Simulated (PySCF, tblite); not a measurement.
# C3H13AsB2O: geometry, infrared bands and NMR shifts

What infrared bands and NMR shifts should C3H13AsB2O (`CB(C)CO[BH2-][AsH3+]`) show?

Computed with tblite 0.8.0 and PySCF 2.14.0, with density-fitted response routines of our own, on a single molecule in the gas phase. Atoms are numbered from 0 throughout.

## (1) The molecule as given

20 atoms, charge 0, multiplicity 1; geometry from: force field or distance geometry start.

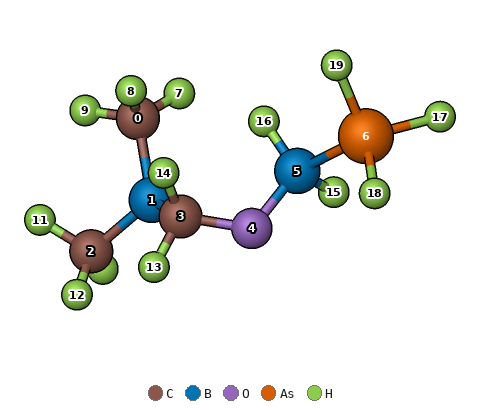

As it starts; carbon brown, boron blue, oxygen purple, arsenic orange, hydrogen green, atoms numbered.

## (2) Optimising the geometry with GFN2-xTB

Job settings and geometry (Å):

```
{"job": {"kind": "relax", "xc": "GFN2-xTB", "basis": "xTB"}, "charge": 0, "multiplicity": 1}
C     -1.615300     1.263600    -0.245900
B     -1.353300    -0.297300    -0.407000
C     -2.691400    -1.164800    -0.513700
C     -0.194900    -0.882600     0.511800
O      1.002700    -1.082300    -0.109500
B      1.617700     0.092200    -0.695300
As     3.499100     0.477100     0.035500
H     -1.202600     1.868700    -1.069800
H     -1.220900     1.568300     0.737000
H     -2.729100     1.484300    -0.187500
H     -3.033200    -1.273800    -1.572100
H     -3.543800    -0.592100    -0.021000
H     -2.657100    -2.110200     0.041300
H     -0.537800    -1.899300     0.865900
H     -0.083200    -0.226100     1.405300
H      1.765800    -0.103800    -1.845700
H      0.976800     1.055500    -0.493200
H      4.460100     0.995700    -1.073900
H      4.104300    -0.799300     0.703800
H      3.431000     1.637000     1.111600
```

Command:

```
$ OMP_NUM_THREADS=1 python probes_run.py task.json out
```

The driver reads the jobs from task.json and runs them one after another.

The log of the run:

```text
step      E/eV     max force
  0    -595.09522    2.351
  1    -595.43574    1.791
  2    -595.77917    1.071
  3    -595.96046    1.106
  4    -596.14474    1.059
  5    -596.25023    0.906
  6    -596.34520    0.819
  7    -596.42604    0.709
  8    -596.52016    0.951
  9    -596.62617    1.234
 10    -596.75580    1.418
 11    -596.89325    1.328
 12    -597.02968    0.915
 13    -597.13166    0.763
 14    -597.19505    0.639
 15    -597.24173    0.565
 16    -597.27772    0.527
 17    -597.30131    0.390
 18    -597.31737    0.290
 19    -597.32894    0.310
 20    -597.34016    0.312
 21    -597.35273    0.332
 22    -597.36289    0.312
 23    -597.36884    0.216
 24    -597.37473    0.212
 25    -597.38173    0.269
 26    -597.39223    0.286
 27    -597.40492    0.293
 28    -597.41638    0.274
 29    -597.42498    0.211
 30    -597.43154    0.224
 31    -597.43689    0.209
 32    -597.44223    0.174
 33    -597.44700    0.140
 34    -597.45122    0.149
 35    -597.45607    0.209
 36    -597.46193    0.214
 37    -597.46735    0.221
 38    -597.47105    0.133
 39    -597.47355    0.138
 40    -597.47589    0.124
 41    -597.47867    0.146
 42    -597.48163    0.140
 43    -597.48425    0.113
 44    -597.48649    0.107
 45    -597.48884    0.117
 46    -597.49165    0.112
 47    -597.49457    0.123
 48    -597.49712    0.123
 49    -597.49940    0.121
 50    -597.50169    0.118
 51    -597.50401    0.116
 52    -597.50641    0.111
 53    -597.50833    0.065
 54    -597.50939    0.058
 55    -597.51031    0.073
 56    -597.51124    0.092
 57    -597.51211    0.087
 58    -597.51300    0.068
 59    -597.51396    0.088
 60    -597.51516    0.077
 61    -597.51659    0.086
 62    -597.51839    0.097
 63    -597.52039    0.119
 64    -597.52288    0.120
 65    -597.52495    0.108
 66    -597.52744    0.098
 67    -597.52923    0.090
 68    -597.53144    0.079
 69    -597.53247    0.068
 70    -597.53359    0.080
 71    -597.53481    0.098
 72    -597.53719    0.096
 73    -597.53889    0.080
 74    -597.54037    0.090
 75    -597.54125    0.070
 76    -597.54202    0.058
 77    -597.54292    0.053
 78    -597.54392    0.057
 79    -597.54477    0.068
 80    -597.54586    0.070
 81    -597.54700    0.077
 82    -597.54803    0.063
 83    -597.54878    0.057
 84    -597.54937    0.050
 85    -597.54992    0.055
 86    -597.55048    0.061
 87    -597.55102    0.063
 88    -597.55163    0.065
 89    -597.55250    0.068
 90    -597.55383    0.074
 91    -597.55567    0.104
 92    -597.55774    0.128
 93    -597.55988    0.137
 94    -597.56238    0.141
 95    -597.56583    0.149
 96    -597.57087    0.194
 97    -597.57770    0.183
 98    -597.58345    0.241
 99    -597.58657    0.331
100    -597.58487    0.278
101    -597.59170    0.238
102    -597.59607    0.088
103    -597.59725    0.128
104    -597.59907    0.088
105    -597.60061    0.072
106    -597.60171    0.078
107    -597.60364    0.100
108    -597.60574    0.094
109    -597.60800    0.112
110    -597.60951    0.097
111    -597.61104    0.082
112    -597.61220    0.073
113    -597.61373    0.076
114    -597.61512    0.135
115    -597.61653    0.107
116    -597.61824    0.085
117    -597.61965    0.068
118    -597.62060    0.064
119    -597.62140    0.056
120    -597.62217    0.043
121    -597.62269    0.052
122    -597.62311    0.048
123    -597.62352    0.051
124    -597.62416    0.059
125    -597.62528    0.077
126    -597.62695    0.084
127    -597.62895    0.098
128    -597.63099    0.118
129    -597.63341    0.145
130    -597.63512    0.251
131    -597.63967    0.158
132    -597.64577    0.154
133    -597.65268    0.226
134    -597.65864    0.298
135    -597.66639    0.280
136    -597.67398    0.240
137    -597.68076    0.204
138    -597.68877    0.275
139    -597.69814    0.452
140    -597.70749    0.325
141    -597.71135    0.455
142    -597.72923    0.398
143    -597.73901    0.271
144    -597.75044    0.165
145    -597.74281    0.632
146    -597.75993    0.383
147    -597.76509    0.324
148    -597.77369    0.205
149    -597.77857    0.344
150    -597.78667    0.273
151    -597.80174    0.251
152    -597.80940    0.315
153    -597.81420    0.302
154    -597.81578    0.398
155    -597.83012    0.154
156    -597.83730    0.161
157    -597.84658    0.187
158    -597.85684    0.172
159    -597.86178    0.166
160    -597.86487    0.120
161    -597.86661    0.122
162    -597.86744    0.141
163    -597.86896    0.097
164    -597.87023    0.066
165    -597.87133    0.063
166    -597.87218    0.070
167    -597.87278    0.063
168    -597.87350    0.055
169    -597.87426    0.057
170    -597.87509    0.071
171    -597.87601    0.062
172    -597.87689    0.061
173    -597.87756    0.060
174    -597.87806    0.045
175    -597.87850    0.052
176    -597.87897    0.054
177    -597.87951    0.047
178    -597.88017    0.059
179    -597.88115    0.089
180    -597.88268    0.123
181    -597.88490    0.172
182    -597.88764    0.208
183    -597.89088    0.205
184    -597.89453    0.148
185    -597.89823    0.154
186    -597.90213    0.165
187    -597.90522    0.145
188    -597.90262    0.277
189    -597.90911    0.101
190    -597.91054    0.111
191    -597.91443    0.181
192    -597.91676    0.166
193    -597.92267    0.174
194    -597.92681    0.145
195    -597.93186    0.213
196    -597.92560    0.415
197    -597.93745    0.163
198    -597.93943    0.157
199    -597.94238    0.102
200    -597.94421    0.145
201    -597.94614    0.072
202    -597.94765    0.084
203    -597.94925    0.103
204    -597.95023    0.083
205    -597.95137    0.101
206    -597.95287    0.072
207    -597.95408    0.089
208    -597.95482    0.074
209    -597.95558    0.056
210    -597.95659    0.066
211    -597.95737    0.070
212    -597.95853    0.084
213    -597.96028    0.109
214    -597.96319    0.136
215    -597.96667    0.135
216    -597.96927    0.189
217    -597.97040    0.249
218    -597.97371    0.129
219    -597.97605    0.092
220    -597.97801    0.093
221    -597.97936    0.068
222    -597.98018    0.059
223    -597.98068    0.050
224    -597.98112    0.041
225    -597.98152    0.053
226    -597.98184    0.031
227    -597.98205    0.024
228    -597.98228    0.029
229    -597.98247    0.033
230    -597.98277    0.039
231    -597.98312    0.043
232    -597.98360    0.055
233    -597.98419    0.057
234    -597.98493    0.073
235    -597.98571    0.112
236    -597.98658    0.083
237    -597.98765    0.048
238    -597.98874    0.062
239    -597.98950    0.060
240    -597.99026    0.066
241    -597.99083    0.050
242    -597.99137    0.044
243    -597.99192    0.046
244    -597.99241    0.053
245    -597.99286    0.053
246    -597.99320    0.039
247    -597.99348    0.031
248    -597.99366    0.023
249    -597.99377    0.019
250    -597.99385    0.015
251    -597.99390    0.013
252    -597.99396    0.017
253    -597.99402    0.022
254    -597.99411    0.023
255    -597.99422    0.026
256    -597.99435    0.024
257    -597.99449    0.027
258    -597.99464    0.022
259    -597.99476    0.025
260    -597.99488    0.026
261    -597.99501    0.029
262    -597.99518    0.034
263    -597.99537    0.034
264    -597.99554    0.025
265    -597.99568    0.033
266    -597.99580    0.027
267    -597.99594    0.038
268    -597.99609    0.031
269    -597.99622    0.024
270    -597.99634    0.019
271    -597.99646    0.030
272    -597.99659    0.038
273    -597.99672    0.030
274    -597.99683    0.026
275    -597.99694    0.027
276    -597.99707    0.029
277    -597.99723    0.043
278    -597.99736    0.031
279    -597.99745    0.019
280    -597.99753    0.024
281    -597.99762    0.024
282    -597.99770    0.026
283    -597.99778    0.018
284    -597.99783    0.017
285    -597.99788    0.018
286    -597.99794    0.015
287    -597.99799    0.011
288    -597.99802    0.009
```

It took 2.8 s on 1 thread of Intel Xeon at 2.70GHz, shared host.

The steps of the relaxation: (not every step is listed)

| step | energy from step 0 (eV) | largest force (eV/Å) |
| --- | --- | --- |
| 0 | 0.0000 | 2.3514 |
| 1 | -0.3405 | 1.7908 |
| 2 | -0.6839 | 1.0710 |
| 3 | -0.8652 | 1.1060 |
| 4 | -1.0495 | 1.0593 |
| 5 | -1.1550 | 0.9057 |
| 6 | -1.2500 | 0.8194 |
| 7 | -1.3308 | 0.7094 |
| 8 | -1.4249 | 0.9510 |
| 35 | -2.3608 | 0.2087 |
| 62 | -2.4232 | 0.0970 |
| 89 | -2.4573 | 0.0679 |
| 116 | -2.5230 | 0.0846 |
| 143 | -2.6438 | 0.2714 |
| 170 | -2.7799 | 0.0707 |
| 197 | -2.8422 | 0.1632 |
| 224 | -2.8859 | 0.0415 |
| 251 | -2.8987 | 0.0135 |
| 278 | -2.9021 | 0.0310 |
| 283 | -2.9026 | 0.0184 |
| 284 | -2.9026 | 0.0168 |
| 285 | -2.9027 | 0.0176 |
| 286 | -2.9027 | 0.0154 |
| 287 | -2.9028 | 0.0109 |
| 288 | -2.9028 | 0.0094 |

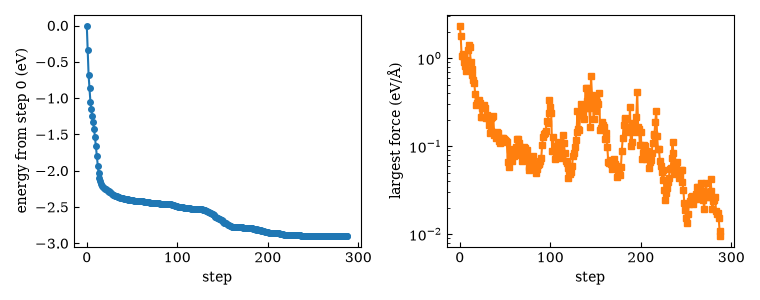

Energy and force, step by step.

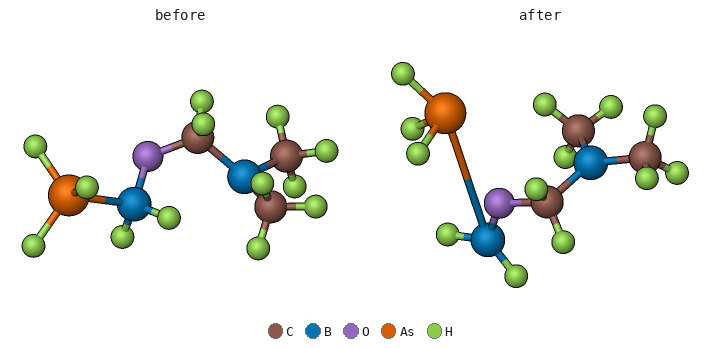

The geometry before (left) and after (right).

Close pairs (by a distance rule), those that changed most:

```csv
bond,before (Å),after (Å),change (Å)
B5–As6,2.055,3.790,+1.735
O4–B5,1.449,1.318,-0.131
As6–H19,1.584,1.490,-0.093
As6–H17,1.557,1.487,-0.070
C3–O4,1.364,1.423,+0.059
C2–H11,1.139,1.087,-0.052
As6–H18,1.563,1.514,-0.049
C0–H9,1.137,1.090,-0.047
```

The next job starts from the end point, and lists it.

[end of part 1 of 2]
